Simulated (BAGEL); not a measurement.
**One shape, several levels: doublet C2H7AlO+**

Aim: a comparison of 3 runs (ROHF/6-31G*, ROHF/cc-pVDZ, UHF/cc-pVDZ) of doublet C2H7AlO+. 

The results are computed with BAGEL 1.2.2.

4 further runs of the same task are left out: 2 that didn't finish, 2 set aside as unsound or not needed.

## 1. The structure to begin with

C2H7AlO+: 11 atoms, total charge +1, spin state doublet. SMILES of the parent species: `[CH3][Al]([CH3])[OH]`. Geometry: relaxed at PBE0-D4/def2-TZVP. That shape belongs to the parent species and isn't relaxed for this state.

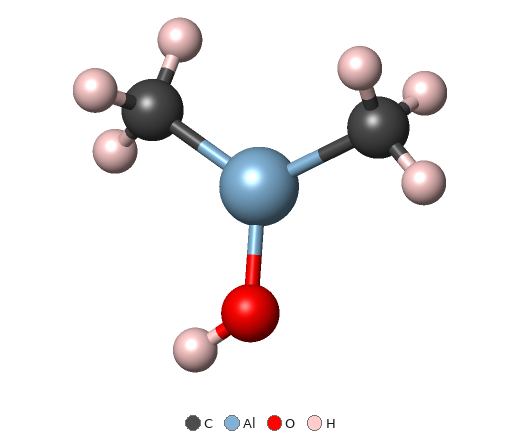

The structure, seen from a chosen angle (carbon dark grey, aluminium light blue, oxygen red, hydrogen pink).

## 2. A single-point energy at ROHF/6-31G(d) (density fitting with cc-pvqz-jkfit, spherical functions) (run 1)

The input, input.json:

```json
{ "bagel": [

{
  "title": "molecule",
  "basis": "6-31gs.json",
  "df_basis": "cc-pvqz-jkfit",
  "angstrom": "true",
  "geometry": [
    { "atom": "C", "xyz": [      -0.015900,       1.513700,      -1.055700 ] },
    { "atom": "Al", "xyz": [      -0.229400,      -0.242300,      -0.246600 ] },
    { "atom": "C", "xyz": [       0.537500,      -0.754200,       1.475800 ] },
    { "atom": "O", "xyz": [      -1.135900,      -1.369900,      -1.148400 ] },
    { "atom": "H", "xyz": [       1.037800,       1.807200,      -1.105000 ] },
    { "atom": "H", "xyz": [      -0.523000,       2.283700,      -0.464200 ] },
    { "atom": "H", "xyz": [      -0.425500,       1.548200,      -2.067700 ] },
    { "atom": "H", "xyz": [       1.530400,      -1.197100,       1.337200 ] },
    { "atom": "H", "xyz": [      -0.068800,      -1.495100,       2.004500 ] },
    { "atom": "H", "xyz": [       0.667000,       0.108000,       2.136200 ] },
    { "atom": "H", "xyz": [      -1.308600,      -2.259500,      -0.845500 ] }
  ]
},

{ "title": "rohf", "charge": 1, "nopen": 1 },

{ "title": "print", "file": "orbitals.molden", "orbitals": "true" }

]}
```

The basis set 6-31G* is read from a file made from the Basis Set Exchange's data (not shown).

Run with:

```sh
$ BAGEL_NUM_THREADS=1 BAGEL input.json > input.out
```

Log:

```text
* using 1 threads per process

  ===============================================================
  ===============================================================

  *** Geometry ***

  { "atom" : "C", "xyz" : [     -0.030047,      2.860478,     -1.994984 ] },
  { "atom" : "Al", "xyz" : [     -0.433503,     -0.457881,     -0.466006 ] },
  { "atom" : "C", "xyz" : [      1.015728,     -1.425231,      2.788858 ] },
  { "atom" : "O", "xyz" : [     -2.146540,     -2.588736,     -2.170161 ] },
  { "atom" : "H", "xyz" : [      1.961158,      3.415113,     -2.088147 ] },
  { "atom" : "H", "xyz" : [     -0.988327,      4.315568,     -0.877211 ] },
  { "atom" : "H", "xyz" : [     -0.804078,      2.925674,     -3.907387 ] },
  { "atom" : "H", "xyz" : [      2.892037,     -2.262191,      2.526942 ] },
  { "atom" : "H", "xyz" : [     -0.130013,     -2.825330,      3.787956 ] },
  { "atom" : "H", "xyz" : [      1.260447,      0.204090,      4.036833 ] },
  { "atom" : "H", "xyz" : [     -2.472896,     -4.269836,     -1.597763 ] },

  Number of auxiliary basis functions:      823

  Since a DF basis is specified, we compute 2- and 3-index integrals:
    o Being stored without compression. Storage requirement is 0.036 GB

  Number of basis functions:       74
  Number of electrons      :       40

    * METHOD: MOLECULE                             0.83

  *** Open-shell HF ***

  === Nuclear Repulsion ===
   154.6090696765

      * DIIS with orbital gradients will be used.

  === ROHF iteration (6-31gs.json) ===
      0       -396.05968288          0.04466578           0.28
      1       -396.18372625          0.03188184           0.27
      2       -396.23259189          0.02234249           0.27
      3       -396.28018179          0.00103143           0.27
      4       -396.28043899          0.00033205           0.28
      5       -396.28047210          0.00011891           0.28
      6       -396.28048551          0.00005050           0.28
      7       -396.28048808          0.00002643           0.28
      8       -396.28048808          0.00000790           0.28
      9       -396.28048851          0.00000463           0.29
     10       -396.28048854          0.00000385           0.27
     11       -396.28048857          0.00000400           0.29
     12       -396.28048853          0.00000399           0.29
     13       -396.28048853          0.00000402           0.28
     14       -396.28048852          0.00000397           0.29
     15       -396.28048847          0.00000367           0.29
     16       -396.28048842          0.00000316           0.29
     17       -396.28048848          0.00000293           0.28
     18       -396.28048842          0.00000237           0.27
     19       -396.28048843          0.00000182           0.27
     20       -396.28048841          0.00000125           0.27
     21       -396.28048839          0.00000051           0.27
     22       -396.28048846          0.00000035           0.27
     23       -396.28048847          0.00000016           0.28
     24       -396.28048848          0.00000011           0.27
     25       -396.28048848          0.00000009           0.27
     26       -396.28048848          0.00000008           0.27
     27       -396.28048848          0.00000008           0.28
     28       -396.28048848          0.00000008           0.28
     29       -396.28048848          0.00000008           0.27
     30       -396.28048848          0.00000005           0.27
     31       -396.28048848          0.00000005           0.28
     32       -396.28048848          0.00000002           0.28
     33       -396.28048848          0.00000001           0.28
     34       -396.28048848          0.00000000           0.28
    * SCF iteration converged.

    * S^2 (ROHF) is 0.7500

    * Permanent dipole moment:
           (   -0.808829,    -0.508418,    -1.136093) a.u.

    * METHOD: ROHF                                10.01

    * METHOD: PRINT                                0.01

  ===============================================================
```

Wall time 11 s (1 thread of Arm Neoverse V1, shared host); peak memory 0.15 GiB.

## 3. The energy at ROHF/cc-pVDZ (density fitting with cc-pvqz-jkfit) (run 2)

The input, calc.json:

```json
{ "bagel": [

{
  "title": "molecule",
  "basis": "cc-pvdz.json",
  "df_basis": "cc-pvqz-jkfit",
  "angstrom": true,
  "geometry": [
    { "atom": "C", "xyz": [   -0.015900,    1.513700,   -1.055700 ] },
    { "atom": "Al", "xyz": [   -0.229400,   -0.242300,   -0.246600 ] },
    { "atom": "C", "xyz": [    0.537500,   -0.754200,    1.475800 ] },
    { "atom": "O", "xyz": [   -1.135900,   -1.369900,   -1.148400 ] },
    { "atom": "H", "xyz": [    1.037800,    1.807200,   -1.105000 ] },
    { "atom": "H", "xyz": [   -0.523000,    2.283700,   -0.464200 ] },
    { "atom": "H", "xyz": [   -0.425500,    1.548200,   -2.067700 ] },
    { "atom": "H", "xyz": [    1.530400,   -1.197100,    1.337200 ] },
    { "atom": "H", "xyz": [   -0.068800,   -1.495100,    2.004500 ] },
    { "atom": "H", "xyz": [    0.667000,    0.108000,    2.136200 ] },
    { "atom": "H", "xyz": [   -1.308600,   -2.259500,   -0.845500 ] }
  ]
},
{ "title": "rohf", "charge": 1, "nopen": 1 },
{ "title": "print", "file": "orbitals.molden", "orbitals": true }

]}
```

The basis set cc-pVDZ is read from a file made from the Basis Set Exchange's data (not shown).

Run with:

```sh
$ BAGEL_NUM_THREADS=1 BAGEL calc.json > calc.out
```

Log:

```text
* using 1 threads per process

  ===============================================================
  ===============================================================

  *** Geometry ***

  { "atom" : "C", "xyz" : [     -0.030047,      2.860478,     -1.994984 ] },
  { "atom" : "Al", "xyz" : [     -0.433503,     -0.457881,     -0.466006 ] },
  { "atom" : "C", "xyz" : [      1.015728,     -1.425231,      2.788858 ] },
  { "atom" : "O", "xyz" : [     -2.146540,     -2.588736,     -2.170161 ] },
  { "atom" : "H", "xyz" : [      1.961158,      3.415113,     -2.088147 ] },
  { "atom" : "H", "xyz" : [     -0.988327,      4.315568,     -0.877211 ] },
  { "atom" : "H", "xyz" : [     -0.804078,      2.925674,     -3.907387 ] },
  { "atom" : "H", "xyz" : [      2.892037,     -2.262191,      2.526942 ] },
  { "atom" : "H", "xyz" : [     -0.130013,     -2.825330,      3.787956 ] },
  { "atom" : "H", "xyz" : [      1.260447,      0.204090,      4.036833 ] },
  { "atom" : "H", "xyz" : [     -2.472896,     -4.269836,     -1.597763 ] },

  Number of auxiliary basis functions:      823

  Since a DF basis is specified, we compute 2- and 3-index integrals:
    o Being stored without compression. Storage requirement is 0.059 GB

  Number of basis functions:       95
  Number of electrons      :       40

    * METHOD: MOLECULE                             0.89

  *** Open-shell HF ***

  === Nuclear Repulsion ===
   154.6090696765

      * DIIS with orbital gradients will be used.

  === ROHF iteration (cc-pvdz.json) ===
      0       -396.05178221          0.03068040           0.39
      1       -396.20300264          0.02300188           0.38
      2       -396.25651357          0.01494071           0.37
      3       -396.30860977          0.00118331           0.37
      4       -396.30899439          0.00038268           0.37
      5       -396.30903317          0.00011874           0.37
      6       -396.30905242          0.00008253           0.37
      7       -396.30905866          0.00006920           0.37
      8       -396.30906447          0.00007947           0.37
      9       -396.30906175          0.00006848           0.38
     10       -396.30904950          0.00005351           0.37
     11       -396.30904060          0.00002918           0.37
     12       -396.30903933          0.00001175           0.38
     13       -396.30903927          0.00000309           0.38
     14       -396.30903918          0.00000174           0.37
     15       -396.30903921          0.00000102           0.38
     16       -396.30903919          0.00000056           0.37
     17       -396.30903920          0.00000031           0.37
     18       -396.30903921          0.00000030           0.38
     19       -396.30903921          0.00000031           0.38
     20       -396.30903921          0.00000031           0.38
     21       -396.30903921          0.00000029           0.38
     22       -396.30903921          0.00000028           0.37
     23       -396.30903921          0.00000020           0.38
     24       -396.30903921          0.00000013           0.37
     25       -396.30903921          0.00000005           0.39
     26       -396.30903921          0.00000002           0.39
     27       -396.30903921          0.00000001           0.37
     28       -396.30903921          0.00000000           0.38
    * SCF iteration converged.

    * S^2 (ROHF) is 0.7500

    * Permanent dipole moment:
           (   -0.826269,    -0.583010,    -1.114061) a.u.

    * METHOD: ROHF                                11.28

    * METHOD: PRINT                                0.02

  ===============================================================
```

It took 12 s on 1 thread of Arm Neoverse V1, shared host; peak memory 0.19 GiB.

## 4. The energy at UHF/cc-pVDZ (density fitting with cc-pvqz-jkfit) (run 3)

The input, input.json:

```json
{ "bagel" : [

{
  "title" : "molecule",
  "basis" : "cc-pvdz.json",
  "df_basis" : "cc-pvqz-jkfit",
  "angstrom" : "true",
  "geometry" : [
    { "atom" : "C", "xyz" : [   -0.015900,    1.513700,   -1.055700 ] },
    { "atom" : "Al", "xyz" : [   -0.229400,   -0.242300,   -0.246600 ] },
    { "atom" : "C", "xyz" : [    0.537500,   -0.754200,    1.475800 ] },
    { "atom" : "O", "xyz" : [   -1.135900,   -1.369900,   -1.148400 ] },
    { "atom" : "H", "xyz" : [    1.037800,    1.807200,   -1.105000 ] },
    { "atom" : "H", "xyz" : [   -0.523000,    2.283700,   -0.464200 ] },
    { "atom" : "H", "xyz" : [   -0.425500,    1.548200,   -2.067700 ] },
    { "atom" : "H", "xyz" : [    1.530400,   -1.197100,    1.337200 ] },
    { "atom" : "H", "xyz" : [   -0.068800,   -1.495100,    2.004500 ] },
    { "atom" : "H", "xyz" : [    0.667000,    0.108000,    2.136200 ] },
    { "atom" : "H", "xyz" : [   -1.308600,   -2.259500,   -0.845500 ] }
  ]
},
{ "title" : "uhf", "charge" : 1, "nopen" : 1 },
{ "title" : "print", "file" : "orbitals.molden", "orbitals" : "true" }

]}
```

The basis set cc-pVDZ is read from a file made from the Basis Set Exchange's data (not shown).

Run with:

```sh
$ BAGEL_NUM_THREADS=1 BAGEL input.json > input.out
```

Log:

```text
* using 1 threads per process

  ===============================================================
  ===============================================================

  *** Geometry ***

  { "atom" : "C", "xyz" : [     -0.030047,      2.860478,     -1.994984 ] },
  { "atom" : "Al", "xyz" : [     -0.433503,     -0.457881,     -0.466006 ] },
  { "atom" : "C", "xyz" : [      1.015728,     -1.425231,      2.788858 ] },
  { "atom" : "O", "xyz" : [     -2.146540,     -2.588736,     -2.170161 ] },
  { "atom" : "H", "xyz" : [      1.961158,      3.415113,     -2.088147 ] },
  { "atom" : "H", "xyz" : [     -0.988327,      4.315568,     -0.877211 ] },
  { "atom" : "H", "xyz" : [     -0.804078,      2.925674,     -3.907387 ] },
  { "atom" : "H", "xyz" : [      2.892037,     -2.262191,      2.526942 ] },
  { "atom" : "H", "xyz" : [     -0.130013,     -2.825330,      3.787956 ] },
  { "atom" : "H", "xyz" : [      1.260447,      0.204090,      4.036833 ] },
  { "atom" : "H", "xyz" : [     -2.472896,     -4.269836,     -1.597763 ] },

  Number of auxiliary basis functions:      823

  Since a DF basis is specified, we compute 2- and 3-index integrals:
    o Being stored without compression. Storage requirement is 0.059 GB

  Number of basis functions:       95
  Number of electrons      :       40

    * METHOD: MOLECULE                             0.88

  *** Open-shell HF ***

  === Nuclear Repulsion ===
   154.6090696765

      * DIIS with orbital gradients will be used.

  === UHF iteration (cc-pvdz.json) ===
      0       -396.05178221          0.03068040           0.38
      1       -396.21205943          0.02301266           0.37
      2       -396.26856601          0.01493108           0.38
      3       -396.32104044          0.00123385           0.38
      4       -396.32202656          0.00040364           0.38
      5       -396.32225397          0.00016342           0.38
      6       -396.32234058          0.00006379           0.37
      7       -396.32236072          0.00003661           0.37
      8       -396.32236460          0.00002940           0.38
      9       -396.32236715          0.00002833           0.38
     10       -396.32236969          0.00002391           0.39
     11       -396.32237360          0.00001677           0.38
     12       -396.32237586          0.00000875           0.38
     13       -396.32237656          0.00000393           0.37
     14       -396.32237672          0.00000214           0.37
     15       -396.32237676          0.00000096           0.38
     16       -396.32237677          0.00000061           0.38
     17       -396.32237677          0.00000040           0.37
     18       -396.32237677          0.00000025           0.38
     19       -396.32237677          0.00000008           0.37
     20       -396.32237677          0.00000003           0.37
     21       -396.32237677          0.00000002           0.38
     22       -396.32237677          0.00000001           0.37
    * SCF iteration converged.

    * S^2 (UHF) is 0.8215

    * Permanent dipole moment:
           (   -0.812673,    -0.629302,    -1.056749) a.u.

    * METHOD: UHF                                  9.04

    * METHOD: PRINT                                0.02

  ===============================================================
```

Wall time 10 s (1 thread of Arm Neoverse V1, shared host); peak memory 0.19 GiB.

## 5. The series

```
run                                                                  level  energy (Eh)   ⟨S²⟩  wall time
  1  ROHF/6-31G* (density fitting with cc-pvqz-jkfit, spherical functions)  -396.280488  0.750       11 s
  2                      ROHF/cc-pVDZ (density fitting with cc-pvqz-jkfit)  -396.309039  0.750       12 s
  3                       UHF/cc-pVDZ (density fitting with cc-pvqz-jkfit)  -396.322377  0.822       10 s
```

## 6. Outcome

```
           quantity          value
run 3: total energy  -396.32238 Eh
        run 3: ⟨S²⟩          0.822
```

Over the runs the total energy spans 1.140 eV. All runs together took 34 s, the longest 12 s.
